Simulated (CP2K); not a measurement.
# O 1s spectrum of maleimide

The O K edge of one free molecule of maleimide (C₄H₃NO₂), computed by linear-response time-dependent DFT in CP2K (PBE with 45 % exact exchange, aug-cc-pVDZ basis) at a relaxed geometry; the core level is corrected by the GW2X method. Each line is drawn as a Gaussian of 0.6 eV full width. The dashed line marks the ionisation threshold.

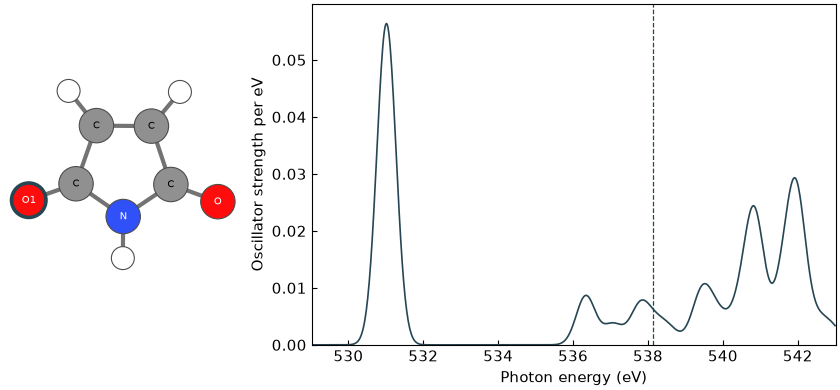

The first maximum lies at 531.0 eV, 7.1 eV below the threshold at 538.1 eV. O1 stands for two atoms with the same bonds; the curves are for one atom. Measured lines are widened by vibrations, which aren't included, and lines and thresholds may lie up to about 3 eV away. Past the threshold the finite basis replaces the continuum by separate lines, which shouldn't be read one by one.

Cost of the run (CP2K, core-level spectrum, PBEh(45%), all-electron, C4H3NO2, 10 atoms, basis aug-cc-pVDZ): 20 s of wall time on 2 threads of Arm Neoverse V2, shared host.
